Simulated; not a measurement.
# CH6BNSi: vertical spin-state energies, by script

Which spin state of CH6BNSi lies lowest at this geometry? The task is vertical spin-state energies, for CH6BNSi. SMILES: [SiH3]C1BN1.

Program: the Python package of the program. Level of theory: Hartree-Fock/def2-TZVPP. These are calculated values, not measurements.

## Step 1: The structure

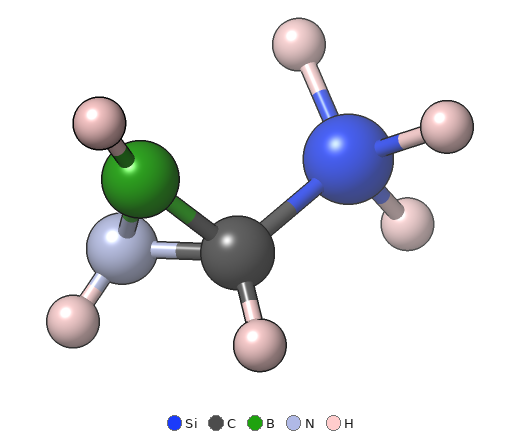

The starting structure, viewed from a chosen angle; silicon blue, carbon dark grey, boron green, nitrogen light blue, hydrogen pink.

No structure file is read: the coordinates are typed or built in the script.

## Step 2: The code

Input file spin_ch6bnsi.py:

```python
"""Vertical spin-state energies of CH6BNSi."""

import dft as az

GEOMETRY = """
Si   -1.10460    0.69390   -0.47420
C     0.49840   -0.11350   -0.32520
B     0.94120   -0.27600    1.13510
N     0.45760   -1.40370    0.23280
H    -1.78390    0.32350   -1.76630
H    -2.02720    0.38240    0.63610
H    -0.92680    2.19760   -0.48420
H     1.33780    0.01220   -1.09870
H     1.48640    0.12420    2.18500
H     1.20420   -1.99170   -0.03740
"""

system = az.Crystal.molecule()
for line in GEOMETRY.strip().splitlines():
    symbol, *xyz = line.split()
    system = system.atom(symbol, [float(v) for v in xyz])

calculation = system.calculation()
calculation = calculation.basis(gaussian="def2-TZVPP").functional("hf")
found = {}
for unpaired in [0, 2, 4]:
    summary = calculation.spin("collinear", total=unpaired).run(threads=1, backend="cpu").report
    s = unpaired / 2
    found[unpaired] = summary["free_energy_ev"]
    print(f"2S+1 = {unpaired + 1}: E = {found[unpaired]:.5f} eV, <S^2> = {abs(summary['mean_field']['state']['spin_squared']):.3f} (pure state {s * (s + 1):.2f})")
lowest = min(found, key=found.get)
for unpaired, e in found.items():
    print(f"multiplicity {unpaired + 1}: {23.060548 * (e - found[lowest]):.1f} kcal/mol above the lowest")
```

## Step 3: Launch

Started as:

```bash
> python spin_ch6bnsi.py
```

Log:

```text
2S+1 = 1: E = -11140.52475 eV, <S^2> = 0.000 (pure state 0.00)
2S+1 = 3: E = -11137.83523 eV, <S^2> = 2.037 (pure state 2.00)
2S+1 = 5: E = -11130.51321 eV, <S^2> = 6.035 (pure state 6.00)
multiplicity 1: 0.0 kcal/mol above the lowest
multiplicity 3: 62.0 kcal/mol above the lowest
multiplicity 5: 230.9 kcal/mol above the lowest
```

Wall time 64 s (1 thread of Arm Neoverse V1, shared host); peak memory 0.77 GiB.

Lines on the test bed's own set-up are left out of the output.

## Step 4: Run by run

From the records of these 3 runs:

```csv
run,2S+1,energy from run 1 (eV),<S²>,SCF cycles,CPU time (s)
1,1,0.0000,0.00,14,8
2,3,2.6895,2.04,45,14
3,5,10.0115,6.03,180,42
```

## Step 5: Summary of results

| quantity | value |
| --- | --- |
| runs compared | 3 |
| lowest | run 1 (2S+1 = 1) |
| next above it by | 2.690 eV |

What this shows: In order: multiplicity 1 (+0.00 eV), multiplicity 3 (+2.69 eV) and multiplicity 5 (+10.01 eV), all at the one geometry. Caveats:
- The geometry is a force-field or estimated start, not a minimum of this method, and the basis set is short of its limit. All parts are taken at fixed geometry, without zero-point energy.
